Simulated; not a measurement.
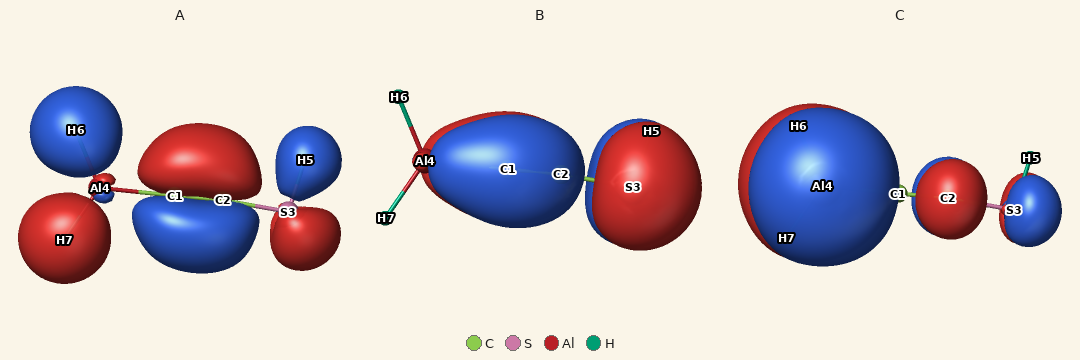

C2H3AlS. Three frontier orbitals at ±0.06 Å⁻³ᐟ² (blue and red are the two phases), in no order.

Geometry: PBE0-D4/def2-TZVP.

All numbers below come from RKS PBE0-D4/def2-TZVPP.

```tsv
atom	x (Å)	y (Å)	z (Å)
C	0.1079	0.0058	-0.1157
C	0.9890	0.5169	0.5569
S	2.2830	1.1874	1.3726
Al	-1.2740	-0.7833	-1.1441
H	1.6121	1.5548	2.4818
H	-2.7354	-0.8286	-0.5430
H	-0.9196	-1.3696	-2.5682
```

Q: Which picture is the HOMO−1, the HOMO and the LUMO?

A: A is the HOMO−1 (−7.98 eV). It lies mainly on C2 (about 30 %), C1 (about 25 %), Al4 (about 10 %), H7 (about 10 %), S3 (about 10 %) and H6 (about 10 %); it is symmetric in the molecular plane (an in-plane orbital: σ, lone-pair or in-plane π type). B is the HOMO (−7.08 eV). It lies mainly on S3 (about 45 %), C1 (about 30 %) and C2 (about 15 %); it changes sign across the molecular plane (π type); π-bonding across C1–C2; π-antibonding (a node) across C2–S3. C is the LUMO (−1.73 eV). It lies mainly on Al4 (about 65 %), C2 (about 10 %) and C1 (about 10 %); it changes sign across the molecular plane (π type); π-antibonding (a node) across C1–C2.

Q: What is the HOMO–LUMO gap?

A: 5.35 eV between the orbital energies.

The PBE0-D4/def2-TZVPP run behind this (7 atoms in its input) needed 2.2 s on 2 threads of Arm Neoverse V2. Command: `dft run in.yaml --threads 2 --pin off --events-out ev --progress --plain --max-ram 4352MiB`. The host was shared, so the time is rough. The program was a development build.
